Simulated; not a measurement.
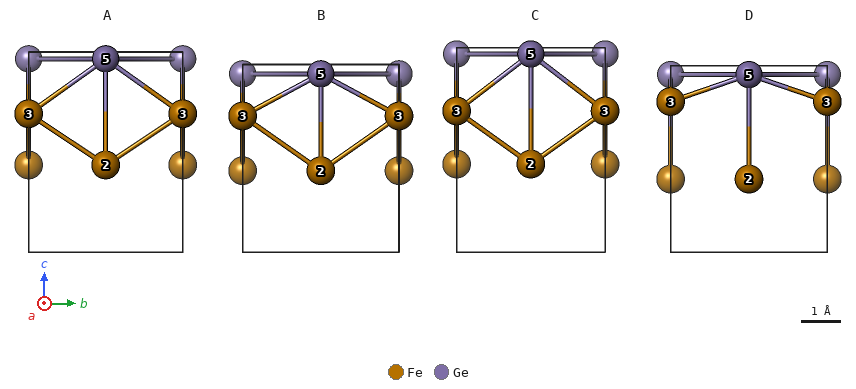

4 geometries from one relaxation of crystalline Fe3Ge2 (a generated structure, set up in P4mm) (coarse preliminary run), in shuffled order. A ball-and-stick model of the cell of the calculation, seen along the a axis.

All numbers below come from an electronic-structure code, DFT PBE, scalar-relativistic, plane waves, PAW. (plane-wave cutoff 420 eV; k-point mesh 4 × 4 × 4; occupations gaussian; smearing width 0.1 eV; collinear spin; cell and atoms relaxed; force threshold 0.04 eV/Å; at most 70 steps)

Order the frames from highest to lowest energy.

D, B, A, C. They are steps 0, 2, 4, 10, at +484 meV per atom, +91.3 meV per atom, +17.9 meV per atom relative to the last. The energy falls by 484 meV per atom in 8 accepted moves (10 points after the start). Largest force component: 3.7 eV/Å at the start, 0.016 eV/Å at the end. Pressure: 12.90 GPa at the start and −0.11 GPa at the end. The SCF was repeated twice at an unchanged geometry on a basis and grid sized afresh for the cell, which shifted the energy by 1.0 meV per atom at most. A Fe atom moves most relative to the cell: 0.61 Å along −c. Largest moves by element: Fe 0.61 Å, Ge 0.10 Å. Cell: a = b 4.051 → 3.836 Å (−5.3 %), c 4.823 → 5.280 Å (+9.5 %). Volume −1.8 %. Some distances before and after: Fe–Fe 2.850 → 2.358 Å, Fe–Ge 2.122 → 2.435 Å, Fe–Ge 2.142 → 2.419 Å, Ge–Ge 2.864 → 2.713 Å. New bonds form: Fe–Fe (2.85 → 2.36 Å). Among the angles between lasting bonds that change: Ge–Fe–Ge 142.1° → 105.0°, Ge–Fe–Ge 83.9° → 68.2°. The space group stays P4mm (No. 99). The program noted that the starting moments weren't kept.

Limits of the set-up: the k-point mesh is coarse for a cell with partly filled bands.

Time and hardware: the PBE cell relaxation behind this (5 atoms in its input) needed 3.4 min of wall time on one thread of Intel Xeon Platinum 8375C (Ice Lake), with a peak memory of 0.47 GiB. Command: `dft run input.yaml --threads 1 --pin off --max-ram 2560MiB --backend cpu --events-out ev --progress --plain --runs-dir out`. The host was shared, and the program was a development build.
